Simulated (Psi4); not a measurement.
**Run report: CH$_{2}$AlN, geometry relaxation (part 1 of 2)**

- system: CH$_{2}$AlN
- method: B3LYP/def2-TZVP, RKS, dispersion D3(BJ) (Psi4 1.11)

The geometry comes from this level: PBE0-D4/def2-TZVP.

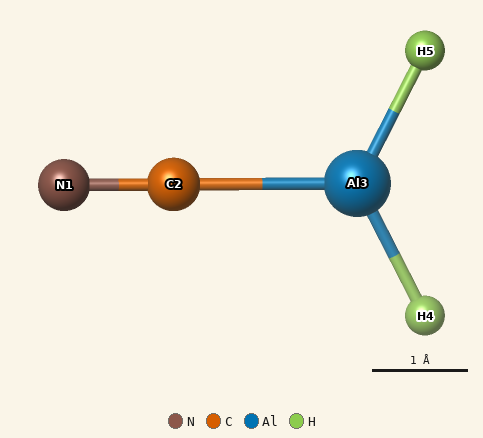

**Figure 1.** The starting structure (ball-and-stick view, seen at a tilt; atoms are numbered from 1 in the order of the input). Sticks mark near contacts. Bond lengths as drawn: Al–C 1.94 Å, Al–H 1.57 Å and C–N 1.15 Å.

Key numbers:

| quantity | value |
| --- | --- |
| outcome | converged |
| total energy | −336.541697 hartree |
| dispersion energy | −0.004824 hartree |
| basis functions | 111 |
| HOMO | −9.05 eV |
| LUMO | −2.79 eV |
| dipole moment | 3.41 D |
| hardware | 1 thread of Intel Xeon (Granite Rapids), 64 GiB of memory available, shared host |
| wall time | 9 s |
| peak memory | 0.56 GiB |

Input (ch2aln.in):
```
memory 1600 mb

molecule m {
  N      1.382300    -1.346000     1.394200
  C      0.714200    -0.698000     0.711800
  Al    -0.407200     0.390000    -0.434600
  H     -1.629700    -0.322900    -1.120200
  H     -0.009700     1.903200    -0.592600
  units angstrom
}

set basis def2-TZVP
set reference rks
set geom_maxiter 60

result, w = opt("b3lyp-d3bj2b", return_wfn=True)
```

Launched with:
```bash
psi4 ch2aln.in ch2aln.out -n 1
```

Log:
```
Psi4 1.11 release

gradient() will perform analytic gradient computation.

   => Loading Basis Set <=

    Name: DEF2-TZVP
    Role: ORBITAL
    Keyword: BASIS

   => B3LYP-D3(BJ): Empirical Dispersion <=

        s6 =       1.000000
        s8 =       1.988900
        a1 =       0.398100
        a2 =       4.421100

         ---------------------------------------------------------
                                   SCF
                              RKS Reference
                        1 Threads,   1525 MiB Core
         ---------------------------------------------------------

  ==> Geometry <==

    Molecular point group: c1
    Full point group: C1

    Geometry (in Angstrom), charge = 0, multiplicity = 1:

       Center              X                  Y                   Z               Mass
    ------------   -----------------  -----------------  -----------------  -----------------
         N            1.104342448041    -1.071298190028     1.128522969997    14.003074004430
         C            0.436242448041    -0.423298190028     0.446122969997    12.000000000000
         AL          -0.685157551959     0.664701809972    -0.700277030003    26.981538530000
         H           -1.907657551959    -0.048198190028    -1.385877030003     1.007825032230
         H           -0.287657551959     2.177901809972    -0.858277030003     1.007825032230

  Running in c1 symmetry.

  Rotational constants: A =      4.25710  B =      0.16386  C =      0.15779 [cm^-1]
  Rotational constants: A = 127624.57772  B =   4912.52526  C =   4730.44117 [MHz]
  Nuclear repulsion =   69.014155576228063

  Charge       = 0
  Multiplicity = 1
  Electrons    = 28
  Nalpha       = 14
  Nbeta        = 14

  ==> Algorithm <==

  SCF Algorithm Type is DF.
  DIIS enabled.
  MOM disabled.
  Fractional occupation disabled.
  Guess Type is SAD.
  Energy threshold   = 1.00e-08
  Density threshold  = 1.00e-08
  Integral threshold = 1.00e-12

  ==> Primary Basis <==

  Basis Set: DEF2-TZVP
    Blend: DEF2-TZVP
    Number of shells: 43
    Number of basis functions: 111
    Number of Cartesian functions: 126
    Spherical Harmonics?: true
    Max angular momentum: 3

  ==> DFT Potential <==

   => LibXC <=

    Version 7.1.2

   => Composite Functional: B3LYP-D3BJ2B <=

    B3LYP-d3bj2b Hyb-GGA Exchange-Correlation Functional

    Deriv               =              1
    GGA                 =           TRUE
    Meta                =          FALSE

    Exchange Hybrid     =           TRUE
    MP2 Hybrid          =          FALSE

   => Exchange Functionals <=

    0.0800   Slater exchange
    0.7200         Becke 88

   => Exact (HF) Exchange <=

    0.2000               HF

   => Correlation Functionals <=

    0.1900   Vosko, Wilk & Nusair (VWN5_RPA)
    0.8100   Lee, Yang & Parr

   => LibXC Density Thresholds  <==

    XC_HYB_GGA_XC_B3LYP:  1.00E-15

   => Molecular Quadrature <=

    Radial Scheme          =       TREUTLER
    Pruning Scheme         =           NONE
    Nuclear Scheme         =       TREUTLER

    Blocking Scheme        =         OCTREE
    BS radius alpha        =              1
    Pruning alpha          =              1
    Radial Points          =             75
    Spherical Points       =            302
    Total Points           =         109473
    Total Blocks           =            870
    Max Points             =            256
    Max Functions          =            109
    Weights Tolerance      =       1.00E-15

   => Loading Basis Set <=

    Name: (DEF2-TZVP AUX)
    Role: JKFIT
    Keyword: DF_BASIS_SCF

  ==> Integral Setup <==

  DFHelper Memory: AOs need 0.032 GiB; user supplied 0.842 GiB.
  SCF_SUBTYPE=INCORE selected. In-core MEM_DF algorithm will be used.
  Using in-core AOs.

  ==> MemDFJK: Density-Fitted J/K Matrices <==

    J tasked:                   Yes
    K tasked:                   Yes
    wK tasked:                   No
    Memory [MiB]:               862
    Algorithm:                 Core
    Schwarz Cutoff:           1E-12
    Mask sparsity (%):       2.0453
    Fitting Condition:        1E-10

   => Auxiliary Basis Set <=

  Basis Set: (DEF2-TZVP AUX)
    Blend: DEF2-UNIVERSAL-JKFIT
    Number of shells: 100
    Number of basis functions: 316
    Number of Cartesian functions: 377
    Spherical Harmonics?: true
    Max angular momentum: 4

  Cached 100.0% of DFT collocation blocks in 0.275 [GiB].

  Minimum eigenvalue in the overlap matrix is 5.1702533287E-04.
  Reciprocal condition number of the overlap matrix is 9.3131170920E-05.
    Using symmetric orthogonalization.

  ==> Pre-Iterations <==

  SCF Guess: Superposition of Atomic Densities via on-the-fly atomic UHF (no occupation information).

   -------------------------
    Irrep   Nso     Nmo
   -------------------------
     A        111     111
   -------------------------
    Total     111     111
   -------------------------

  ==> Iterations <==

                           Total Energy        Delta E     RMS |[F,P]|

   @DF-RKS iter SAD:  -335.72085724142806   -3.35721e+02   0.00000e+00
   @DF-RKS iter   1:  -336.36819477975104   -6.47338e-01   5.50307e-03 DIIS/ADIIS
   @DF-RKS iter   2:  -336.16268006074932    2.05515e-01   7.55322e-03 DIIS/ADIIS
   @DF-RKS iter   3:  -336.48760701680584   -3.24927e-01   3.10061e-03 DIIS/ADIIS
   @DF-RKS iter   4:  -336.53798585740276   -5.03788e-02   8.03843e-04 DIIS/ADIIS
   @DF-RKS iter   5:  -336.54162581278871   -3.63996e-03   1.22720e-04 DIIS/ADIIS
   @DF-RKS iter   6:  -336.54167344705570   -4.76343e-05   2.82400e-05 DIIS
   @DF-RKS iter   7:  -336.54167812632170   -4.67927e-06   2.26139e-06 DIIS
   @DF-RKS iter   8:  -336.54167816199777   -3.56761e-08   2.16698e-07 DIIS
   @DF-RKS iter   9:  -336.54167816235474   -3.56977e-10   3.98799e-08 DIIS
   @DF-RKS iter  10:  -336.54167816236981   -1.50635e-11   8.83052e-09 DIIS
  Energy and wave function converged.

  ==> Post-Iterations <==

   Electrons on quadrature grid:
      Ntotal   =   28.0000012104 ; deviation = 1.210e-06

    Orbital Energies [Eh]
    ---------------------

    Doubly Occupied:

       1A    -56.065201     2A    -14.327509     3A    -10.190400
       4A     -4.174038     5A     -2.732294     6A     -2.724389
       7A     -2.722482     8A     -0.909578     9A     -0.519699
      10A     -0.406008    11A     -0.362766    12A     -0.357687
      13A     -0.357468    14A     -0.332462

    Virtual:

      15A     -0.102451    16A     -0.015673    17A      0.006868
      18A      0.015285    19A      0.024265    20A      0.068629
      21A      0.101793    22A      0.117252    23A      0.135060
      24A      0.184346    25A      0.185924    26A      0.222116
      27A      0.229069    28A      0.256466    29A      0.266687
      30A      0.295721    31A      0.315767    32A      0.329834
      33A      0.330318    34A      0.411406    35A      0.427163
      36A      0.444152    37A      0.484601    38A      0.504105
      39A      0.579372    40A      0.671492    41A      0.674022
      42A      0.679756    43A      0.683424    44A      0.686311
      45A      0.710055    46A      0.738167    47A      0.770664
      48A      0.809310    49A      0.832093    50A      0.855152
      51A      0.856065    52A      0.883378    53A      0.963701
      54A      1.077205    55A      1.217064    56A      1.235717
      57A      1.242839    58A      1.244877    59A      1.250438
      60A      1.451259    61A      1.453035    62A      1.482250
      63A      1.664489    64A      1.667892    65A      1.698300
      66A      1.768995    67A      1.795304    68A      1.846880
      69A      1.902951    70A      1.939750    71A      1.997080
      72A      2.125623    73A      2.217725    74A      2.254563
      75A      2.275638    76A      2.377853    77A      2.438486
      78A      2.461895    79A      2.629251    80A      2.650864
      81A      2.659605    82A      2.756597    83A      2.813913
      84A      2.844244    85A      2.992996    86A      3.007970
      87A      3.008568    88A      3.042358    89A      3.231774
      90A      3.359602    91A      3.393342    92A      3.455319
      93A      3.961558    94A      3.962000    95A      4.066496
      96A      4.459747    97A      4.466368    98A      4.591843
      99A      4.593657   100A      4.919624   101A      4.925490
     102A      5.386409   103A      5.456808   104A      5.472043
     105A      5.789853   106A      7.647034   107A      9.110864
     108A      9.206625   109A      9.441802   110A     22.479763
     111A     31.965725

    Final Occupation by Irrep:
              A
    DOCC [    14 ]
    NA   [    14 ]
    NB   [    14 ]

  @DF-RKS Final Energy:  -336.54167816236981

   => Energetics <=

    Nuclear Repulsion Energy =             69.0141555762280632
    One-Electron Energy =                -600.4213740774805501
    Two-Electron Energy =                 220.4515239772313748
    DFT Exchange-Correlation Energy =     -25.5811619246733457
    Empirical Dispersion Energy =          -0.0048217136753415
    VV10 Nonlocal Energy =                  0.0000000000000000
    Total Energy =                       -336.5416781623698057

Computation Completed

Properties will be evaluated at   0.000000,   0.000000,   0.000000 [a0]

Properties computed using the SCF density matrix

 Multipole Moments:

 ------------------------------------------------------------------------------------
     Multipole            Electronic (a.u.)      Nuclear  (a.u.)        Total (a.u.)
 ------------------------------------------------------------------------------------

 L = 1.  Multiply by 2.5417464519 to convert [e a0] to [Debye]
 Dipole X            :          0.6520577           -1.4258200           -0.7737623
 Dipole Y            :         -0.6324688            1.3831863            0.7507176
 Dipole Z            :          0.6670831           -1.4576532           -0.7905700
 Magnitude           :                                                    1.3368941

 ------------------------------------------------------------------------------------

	total time  =          4 seconds =       0.07 minutes

         ------------------------------------------------------------
                                   SCF GRAD
         ------------------------------------------------------------

  ==> Geometry <==

    Molecular point group: c1
    Full point group: C1

    Geometry (in Angstrom), charge = 0, multiplicity = 1:

       Center              X                  Y                   Z               Mass
    ------------   -----------------  -----------------  -----------------  -----------------
         N            1.104342448041    -1.071298190028     1.128522969997    14.003074004430
         C            0.436242448041    -0.423298190028     0.446122969997    12.000000000000
         AL          -0.685157551959     0.664701809972    -0.700277030003    26.981538530000
         H           -1.907657551959    -0.048198190028    -1.385877030003     1.007825032230
         H           -0.287657551959     2.177901809972    -0.858277030003     1.007825032230

  Nuclear repulsion =   69.014155576228063

  ==> Basis Set <==

  Basis Set: DEF2-TZVP
    Blend: DEF2-TZVP
    Number of shells: 43
    Number of basis functions: 111
    Number of Cartesian functions: 126
    Spherical Harmonics?: true
    Max angular momentum: 3

  ==> DFJKGrad: Density-Fitted SCF Gradients <==

    Gradient:                    1
    J tasked:                  Yes
    K tasked:                  Yes
    wK tasked:                  No
    Integrals threads:           1
    Memory [MiB]:             1144
    Schwarz Cutoff:          1E-12
    Fitting Condition:       1E-10

   => Auxiliary Basis Set <=

  Basis Set: (DEF2-TZVP AUX)
    Blend: DEF2-UNIVERSAL-JKFIT
    Number of shells: 100
    Number of basis functions: 316
    Number of Cartesian functions: 377
    Spherical Harmonics?: true
    Max angular momentum: 4

  ==> DFT Potential <==

   => LibXC <=

    Version 7.1.2

   => Composite Functional: B3LYP-D3BJ2B <=

    B3LYP-d3bj2b Hyb-GGA Exchange-Correlation Functional

    Deriv               =              1
    GGA                 =           TRUE
    Meta                =          FALSE

    Exchange Hybrid     =           TRUE
    MP2 Hybrid          =          FALSE

   => Exchange Functionals <=

    0.0800   Slater exchange
    0.7200         Becke 88

   => Exact (HF) Exchange <=

    0.2000               HF

   => Correlation Functionals <=

    0.1900   Vosko, Wilk & Nusair (VWN5_RPA)
    0.8100   Lee, Yang & Parr

   => LibXC Density Thresholds  <==

    XC_HYB_GGA_XC_B3LYP:  1.00E-15

   => Molecular Quadrature <=

    Radial Scheme          =       TREUTLER
    Pruning Scheme         =           NONE
    Nuclear Scheme         =       TREUTLER

    Blocking Scheme        =         OCTREE
    BS radius alpha        =              1
    Pruning alpha          =              1
    Radial Points          =             75
    Spherical Points       =            302
    Total Points           =         109473
    Total Blocks           =            870
    Max Points             =            256
    Max Functions          =            109
    Weights Tolerance      =       1.00E-15

  -Total Gradient:
     Atom            X                  Y                   Z
    ------   -----------------  -----------------  -----------------
       1       -0.000883978377     0.000860691777    -0.000909604502
       2        0.000792562459    -0.000778854221     0.000819985352
       3        0.000845881405    -0.000809398445     0.000864343784
       4       -0.001241074036    -0.000816595044    -0.000670668877
       5        0.000478980983     0.001551543285    -0.000111834987

	total time  =          1 seconds =       0.02 minutes

    			-----------------------------------------

    			 OPTKING 3.0: for geometry optimizations

    			        with contributions from

    			-----------------------------------------

	                            ===> Fragment 1 <==

	 Z (Atomic Numbers)          Masses                          Geom
	       7.000000            14.003074          2.08690478 -2.02446018  2.13259934
	       6.000000            12.000000          0.82437875 -0.79991765  0.84305023
	      13.000000            26.981539         -1.29476013  1.25610438 -1.32333180
	       1.000000             1.007825         -3.60495031 -0.09108138 -2.61892803
	       1.000000             1.007825         -0.54359399  4.11563795 -1.62190853

	 - Coordinate -           - BOHR/RAD -       - ANG/DEG -
	 R(1,2)           =         2.180920           1.154093
	 R(2,3)           =         3.662129           1.937915
	 R(3,4)           =         2.971609           1.572508
	 R(3,5)           =         2.971587           1.572496
	 L(1,2,3)         =         3.141227         179.979060
	 l(1,2,3)         =         3.141593         180.000000
	 B(2,3,4)         =         2.041212         116.952822
	 B(2,3,5)         =         2.041395         116.963329
	 B(4,3,5)         =         2.200578         126.083848

	        --- Internal Coordinate Step in ANG or DEG, aJ/ANG or AJ/DEG ---
	-------------------------------------------------------------------------------
	           Coordinate      Previous         Force          Change          New
	           ----------      --------        ------          ------        ------
	               R(1,2)       1.15409        0.01261        0.00061       1.15471
	               R(2,3)       1.93792        0.00121        0.00044       1.93835
	               R(3,4)       1.57251       -0.01340       -0.00613       1.56638
	               R(3,5)       1.57250       -0.01338       -0.00612       1.56638
	             L(1,2,3)     179.97906        0.00000        0.00169     179.98075
	             l(1,2,3)     180.00000        0.00000        0.00049     180.00049
	             B(2,3,4)     116.95282        0.00001        0.03485     116.98767
	             B(2,3,5)     116.96333        0.00001        0.02972     116.99305
	             B(4,3,5)     126.08385       -0.00001       -0.06457     126.01928
	-------------------------------------------------------------------------------

	                                 ==> Convergence Check <==

	Measures of convergence in internal coordinates in au.

	Criteria marked as inactive (o), active & met (*), and active & unmet ( ).
```
